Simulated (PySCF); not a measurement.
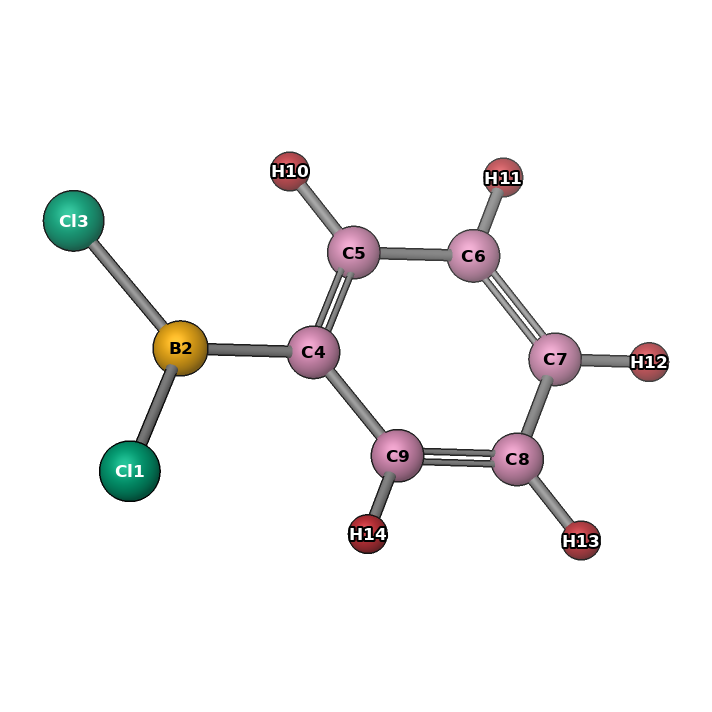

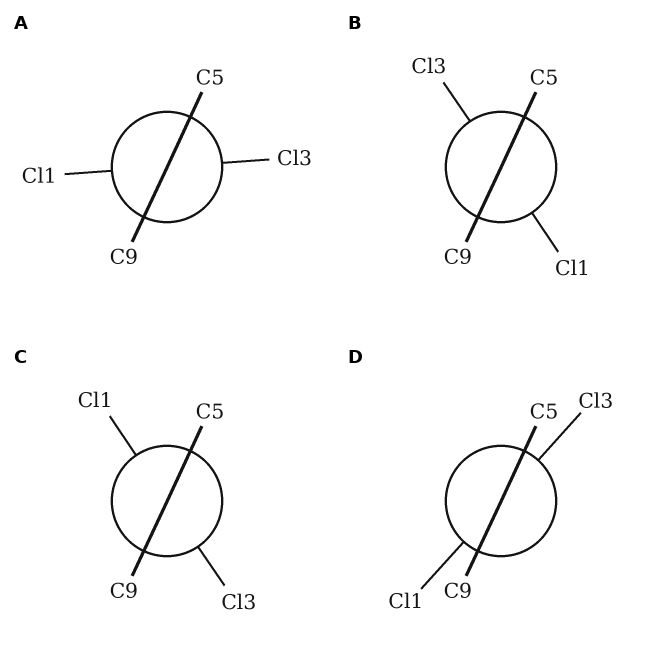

Distant atoms are faded towards the background colour. Bonds that would overlap in a projection are set slightly apart. The computed structure is the end point of a PBE0-D3(BJ)/def2-SVP optimisation. No frequency run is at hand to confirm it as a minimum.

### Which Newman projection shows the view along C4–B2, with C4 in front?

D. The torsion angle C5–C4–B2–Cl1 is −179°, antiperiplanar (anti).

Time and hardware: the PBE0-D3(BJ)/def2-SVP geometry optimisation behind this (14 atoms in its input) took 98 s of wall time on one thread (processor not recorded).
